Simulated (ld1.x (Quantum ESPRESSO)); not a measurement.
**Pseudopotential generation for Ba**

Barium (Ba, Z = 56), core [Kr] 4d10 5s2, reference valence 5p6 5d1 6s1 6p0, valence charge 8. Level asked for: PAW potential, PBE, scalar-relativistic, made with ld1.x (Quantum ESPRESSO) 7.5.

### The input
```
 &input
   title='Ba', zed=56., rel=1, dft='PBE', iswitch=3,
   config='[Xe] 5d1 6s1 6p0',
   nld=3, rlderiv=3.50, eminld=-3.0, emaxld=5.0, deld=0.02
 /
 &inputp
   pseudotype=3, lpaw=.true., tm=.true., lloc=-2, rcloc=2.85,
   nlcc=.true., new_core_ps=.true., rcore=2.25,
   which_augfun='BESSEL', rmatch_augfun=1.80,
   file_pseudopw='Ba.UPF', file_wfcaegen='ae.wfc', file_wfcncgen='nc.wfc', file_beta='beta', file_chi='chi', file_wfcusgen='us.wfc'
 /
6
6S  1  0   1.00   0.00  2.95  3.20  0.0
6S  1  0   0.00   1.45  2.95  3.20  0.0
5P  2  1   6.00   0.00  2.60  2.80  0.0
6P  3  1   0.00   0.00  2.60  2.80  0.0
5D  3  2   1.00   0.00  2.30  3.05  0.0
5D  3  2   0.00   0.85  2.30  3.05  0.0
 &test
   configts(1)='5p6 5d1 6s1 6p0'
 /
```

Hardware: 1 CPU thread, shared host.

Command:
```bash
ld1.x < Ba.in > Ba.out
```

### Log
```
     Program LD1 v.7.5
     --------------------------- All-electron run ----------------------------

     Ba
     scalar relativistic calculation

     atomic number is 56.00
     dft =PBE   lsd =0 sic =0 latt =0  beta=0.20 tr2=1.0E-14
     Exchange-correlation= PBE
                           (   1   4   3   4   0   0   0)
     mesh =1251 r(mesh) =  99.44933 a.u. xmin = -7.00 dx = 0.01250
     1 Ry =  13.60569312 eV, c = 137.03599908

     n l     nl                  e(Ry)          e(Ha)          e(eV)
     1 0     1S 1( 2.00)     -2738.4947     -1369.2474    -37259.1187
     2 0     2S 1( 2.00)      -432.7640      -216.3820     -5888.0535
     2 1     2P 1( 6.00)      -388.0414      -194.0207     -5279.5725
     3 0     3S 1( 2.00)       -91.2756       -45.6378     -1241.8672
     3 1     3P 1( 6.00)       -76.9399       -38.4700     -1046.8212
     4 0     4S 1( 2.00)       -17.8319        -8.9160      -242.6154
     4 1     4P 1( 6.00)       -13.2085        -6.6043      -179.7109
     3 2     3D 1(10.00)       -56.1255       -28.0627      -763.6261
     5 0     5S 1( 2.00)        -2.3825        -1.1912       -32.4153
     5 1     5P 1( 6.00)        -1.2924        -0.6462       -17.5847
     4 2     4D 1(10.00)        -6.4964        -3.2482       -88.3878
     5 2     5D 1( 1.00)        -0.0994        -0.0497        -1.3521
     6 0     6S 1( 1.00)        -0.2049        -0.1025        -2.7880
     6 1     6P 1( 0.00)        -0.0740        -0.0370        -1.0073

     final scf error:  3.1E-15 reached in  27 iterations

     Etot =  -16271.038618 Ry,   -8135.519309 Ha, -221378.758234 eV

     Ekin =   17177.391202 Ry,    8588.695601 Ha,  233710.313355 eV
     Encl =  -39376.314305 Ry,  -19688.157152 Ha, -535742.048745 eV
     Eh   =    6322.932776 Ry,    3161.466388 Ha,   86027.882987 eV
     Exc  =    -395.048292 Ry,    -197.524146 Ha,   -5374.905831 eV

     normalization and overlap integrals

     s(1S/1S) =  1.000000  <r> =   0.0256  <r2> =    0.0009  r(max) =   0.0164
     s(2S/2S) =  1.000000  <r> =   0.1097  <r2> =    0.0142  r(max) =   0.0930
     s(2P/2P) =  1.000000  <r> =   0.0962  <r2> =    0.0113  r(max) =   0.0742
     s(3S/3S) =  1.000000  <r> =   0.2919  <r2> =    0.0974  r(max) =   0.2657
     s(3P/3P) =  1.000000  <r> =   0.2899  <r2> =    0.0975  r(max) =   0.2591
     s(4S/4S) =  1.000000  <r> =   0.6739  <r2> =    0.5123  r(max) =   0.6217
     s(4P/4P) =  1.000000  <r> =   0.7155  <r2> =    0.5821  r(max) =   0.6535
     s(3D/3D) =  1.000000  <r> =   0.2666  <r2> =    0.0839  r(max) =   0.2148
     s(5S/5S) =  1.000000  <r> =   1.6439  <r2> =    3.0406  r(max) =   1.4728
     s(5P/5P) =  1.000000  <r> =   1.9345  <r2> =    4.2558  r(max) =   1.6689
     s(4D/4D) =  1.000000  <r> =   0.8003  <r2> =    0.7441  r(max) =   0.6957
     s(5D/5D) =  1.000000  <r> =   3.9189  <r2> =   19.3282  r(max) =   2.5848
     s(6S/6S) =  1.000000  <r> =   4.9983  <r2> =   28.4108  r(max) =   4.2616
     s(6P/6P) =  1.000000  <r> =   6.9956  <r2> =   56.1947  r(max) =   5.7526

     ------------------------ End of All-electron run ------------------------

     --------------------- Generating PAW atomic setup --------------------

      Generating local potential from pseudized AE potential:
      Matching radius rcloc =   2.8500
      Enforcing V''(0)=0 (lloc=-2)

      Local pseudo, rcloc= 2.857 Estimated cut-off energy=     4.00 Ry

      Computing core charge for nlcc:

       r > 2.25 : true rho core
      Core charge pseudized with two Bessel functions
      Integrated core pseudo-charge :   3.83
      Wfc-us  6S rcutus= 3.237  Estimated cut-off energy=    11.28 Ry
      Wfc-us  6S rcutus= 3.237  Estimated cut-off energy=     5.91 Ry
      Wfc-us  5P rcutus= 2.786  Estimated cut-off energy=    10.82 Ry
      Wfc-us  6P rcutus= 2.786  Estimated cut-off energy=    19.23 Ry
      Wfc-us  5D rcutus= 3.079  Estimated cut-off energy=    11.86 Ry
      Wfc-us  5D rcutus= 3.079  Estimated cut-off energy=    17.01 Ry

     Required augmentation: BESSEL   radius:    1.800000
     Suggested rho cutoff for augmentation:  29.93 Ry

 %%%%%%%%%%%%%%%%%%%%%%%%%%%%%%%%%%%%%%%%%%%%%%%%%%%%%%%%%%%%%%%%%%%%%%%%%%%%%%
     Error in routine new_paw_hamiltonian (1):
     negative rho
 %%%%%%%%%%%%%%%%%%%%%%%%%%%%%%%%%%%%%%%%%%%%%%%%%%%%%%%%%%%%%%%%%%%%%%%%%%%%%%

     stopping ...
```

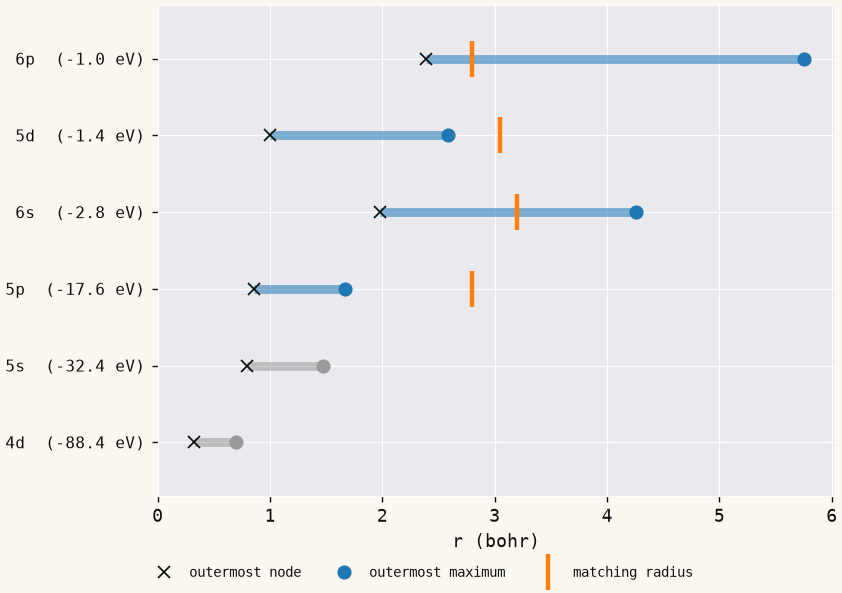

Figure 1. Outer shells of the all-electron reference atom: each bar runs from the outermost node (or the nucleus) to the outermost maximum of u(r); the tick is the radius chosen for the pseudo-wave. Shells without a tick have no pseudo-wave of their own. Levels, nodes and maxima are from ld1.x, scalar-relativistic.

- Radii against the shells: 5p: 2.80 bohr, outside the maximum; 6s: 3.20 bohr, between node and maximum; 5d: 3.05 bohr, outside the maximum; 6p: 2.80 bohr, between node and maximum.

### What the run reported

- outcome: ended with an error

### Diagnosis

The generator stopped with the message “new_paw_hamiltonian: negative rho”. In words: the spherical valence density built from the smooth waves and the augmentation charge turned negative at some radius.

Time and hardware: the calculation behind this lasted 0.19 s of wall time on one thread (processor not recorded).
